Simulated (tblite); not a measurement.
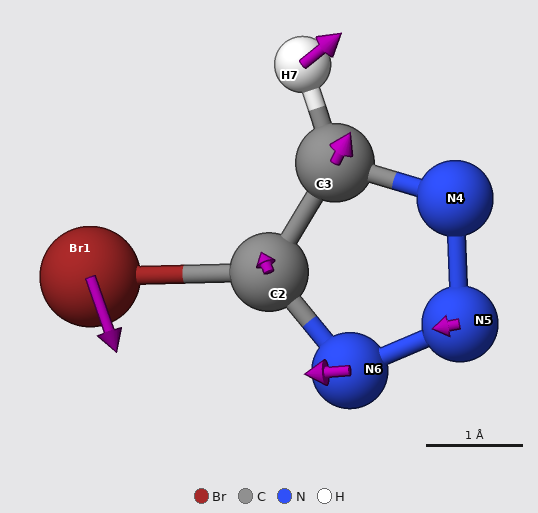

This is a relaxation of C₂HBrN₃ (charge −1). The starting structure is drawn; purple arrows show the displacements, magnified 10 times. The two geometries are superimposed by the best rigid fit.

A ball-and-stick model, seen at a tilt.

Method: tblite, GFN2-xTB geometry optimisation, gas phase. 

Which element moves most?

Bromine: up to 0.085 Å, against 0.055 Å for hydrogen.

What happened in the run?

Br1 moves most after the best rigid fit: 0.085 Å. By element the largest moves are Br 0.085 Å, H 0.055 Å, N 0.051 Å, C 0.038 Å. Near-neighbour distances that change, for instance: Br1–C2 1.936 → 1.903 Å, C2–C3 1.360 → 1.386 Å, N5–N6 1.293 → 1.313 Å, C3–N4 1.347 → 1.337 Å. Bond angles that change, for instance: Br1–C2–N6 128.0° → 122.9°, Br1–C2–C3 124.0° → 127.8°. After 15 geometry steps the energy has fallen by 1.60 kcal/mol.

Time and hardware: the GFN2-xTB geometry optimisation behind this (7 atoms in its input) needed 0.07 s of wall time on one thread of Arm Neoverse V1, with a peak memory of 0.18 GiB. The host was shared with other jobs, which can slow a run.
